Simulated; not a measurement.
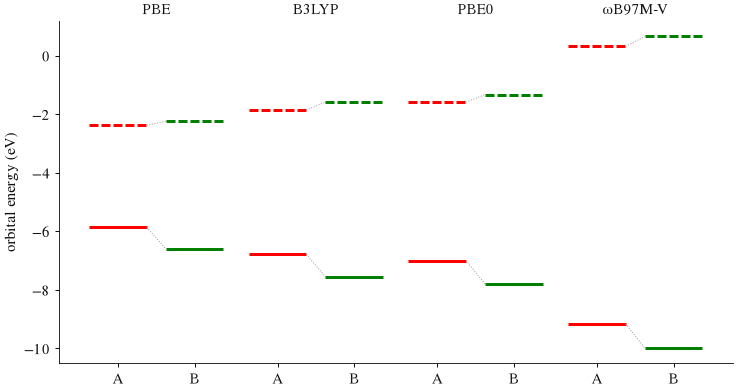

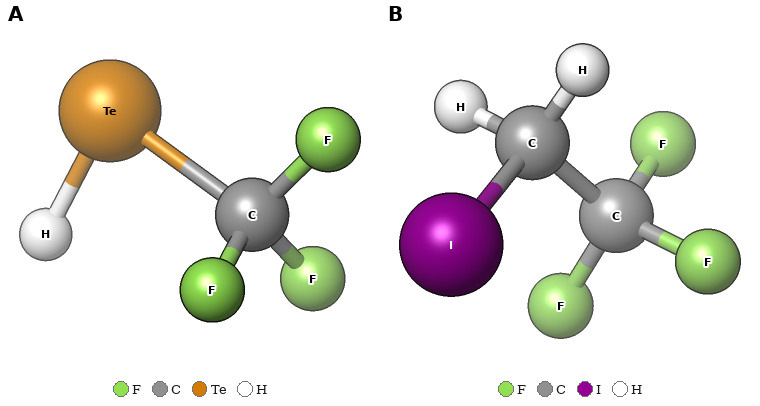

One change: A, CHF₃Te (SMILES FC(F)(F)[TeH]), becomes B, C₂H₂F₃I (SMILES FC(F)(F)CI). TeH on C is replaced by CH₂I (bound through C). HOMO (solid) and LUMO (dashed) computed in def2-TZVPP at PBE0-D4/def2-TZVP geometries, both minima by their frequencies, gas phase. Empty levels above zero depend strongly on the basis.

Question: What does the change do to HOMO and LUMO?

Answer: PBE: the HOMO falls by 0.74 eV, the LUMO rises by 0.14 eV, and the separation goes from 3.48 to 4.36 eV. B3LYP: the HOMO falls by 0.76 eV, the LUMO rises by 0.27 eV, and the separation goes from 4.93 to 5.96 eV. PBE0: the HOMO falls by 0.79 eV, the LUMO rises by 0.26 eV, and the separation goes from 5.41 to 6.47 eV. ωB97M-V: the HOMO falls by 0.82 eV, the LUMO rises by 0.34 eV, and the separation goes from 9.48 to 10.64 eV.

Question: Do the functionals agree on the effect?

Answer: They agree on the direction for both levels; the HOMO shift lies between −0.82 and −0.74 eV and the LUMO shift between 0.14 and 0.34 eV, while the separations themselves differ by up to 6.3 eV between functionals.

Caveats: core potentials past krypton; spin-orbit coupling is left out, and with Te and I it can shift these values.
